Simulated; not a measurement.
**C₅H₄O₂ (SMILES O=Cc1ccco1): density, localisation and related maps**

Input

```
crystal:
  periodic: [false, false, false]
  atoms:
    - {symbol: C, position_ang: [-1.754661, 0.043176, 3.052108]}
    - {symbol: C, position_ang: [-0.924987, -0.009711, 1.851406]}
    - {symbol: C, position_ang: [0.184910, -0.754345, 1.519941]}
    - {symbol: C, position_ang: [0.550734, -0.360173, 0.201527]}
    - {symbol: C, position_ang: [-0.362715, 0.594468, -0.172161]}
    - {symbol: O, position_ang: [-1.562954, -0.636675, 4.036932]}
    - {symbol: O, position_ang: [-1.254604, 0.813465, 0.811532]}
    - {symbol: H, position_ang: [-2.598118, 0.777152, 2.987010]}
    - {symbol: H, position_ang: [0.662402, -1.490232, 2.162877]}
    - {symbol: H, position_ang: [1.380025, -0.730546, -0.397529]}
    - {symbol: H, position_ang: [-0.491543, 1.180754, -1.079107]}
basis:
  gaussian: {orbitals: def2-SVPD}
hamiltonian: {xc: {name: PBE0}}
output: {forces: true, orbitals: {seedname: orbitals}}
```

Command:

```sh
dft run input.yaml --threads 2 --pin off --max-ram 4350MiB --events-out events.jsonl --progress --plain --runs-dir runs
```

Geometry: B3LYP/def2-SVP.

All numbers below come from isolated molecule in a Gaussian basis; Kohn-Sham density functional theory, functional PBE0.

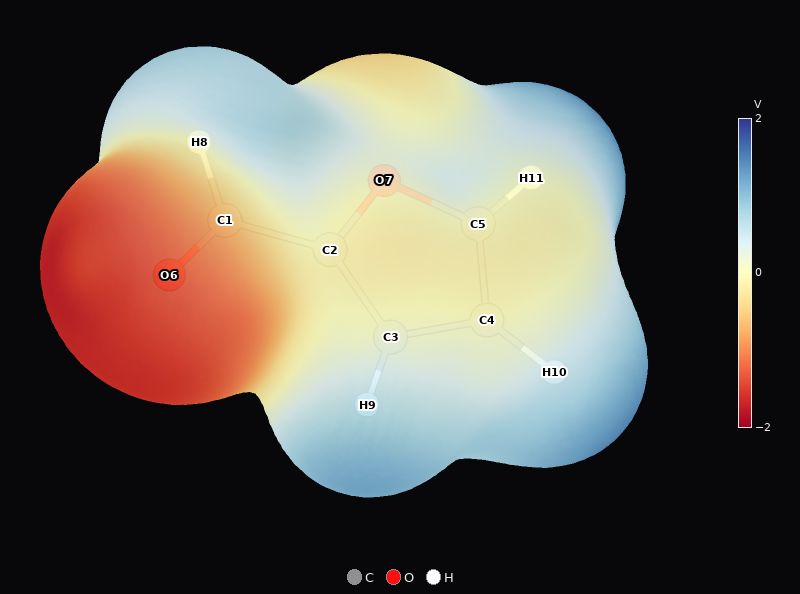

Figure 1. The molecular electrostatic potential painted on the density surface at 0.002 e/bohr³, seen at a tilt; the colour scale runs from red (negative) to blue (positive).

Describe the electrostatic potential map.

The most negative region (about −1.7 V) lies over O6, the most positive (about +1.6 V) over H11. O6 is a likely acceptor of a hydrogen bond.

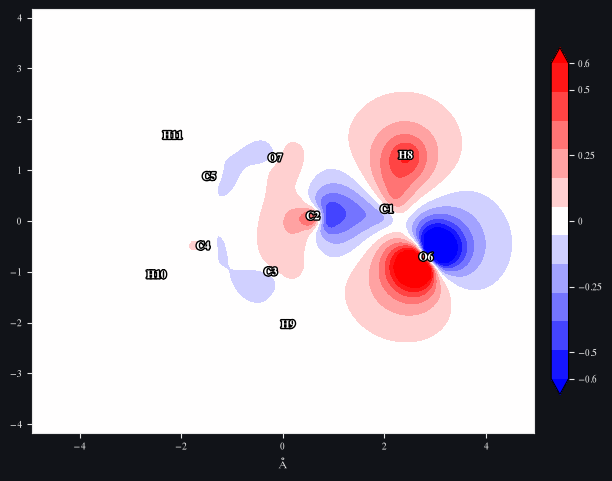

Figure 2. The HOMO−1 on the molecular plane (values in Å⁻³ᐟ²; the overall sign is arbitrary).

What is the character of this orbital?

By Hirshfeld shares it lies mainly on O6 (about 65 %), C1 (about 15 %), H8 (about 10 %) and C2 (about 10 %); it is symmetric in the molecular plane (an in-plane orbital: σ, lone-pair or in-plane π type). Its energy is −7.74 eV.

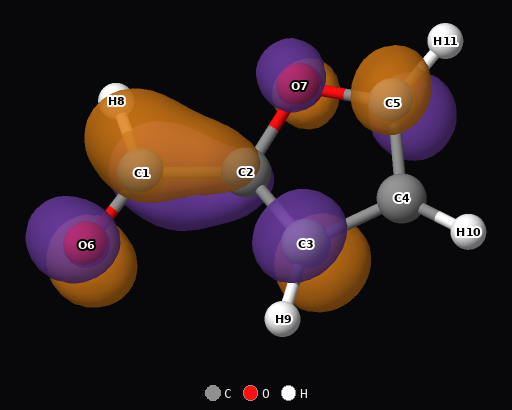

Figure 3. The LUMO at ±0.15 Å⁻³ᐟ² (orange and purple are the two phases), seen at a tilt.

Where does this orbital lie, and at what energy?

Its weight (Hirshfeld) is mainly on C1 (about 25 %), O6 (about 20 %), C3 (about 15 %), C5 (about 10 %), C2 (about 10 %) and O7 (about 10 %); it changes sign across the molecular plane (π type); π-bonding across C1–C2; π-antibonding (a node) across C1–O6, C2–C3, C2–O7 and C5–O7. Its energy is −1.98 eV.

Timing: the run behind this (11 atoms in its input) took 5.1 s on 2 threads of Arm Neoverse V2. The host was shared, so the time is rough. The program was a development build.
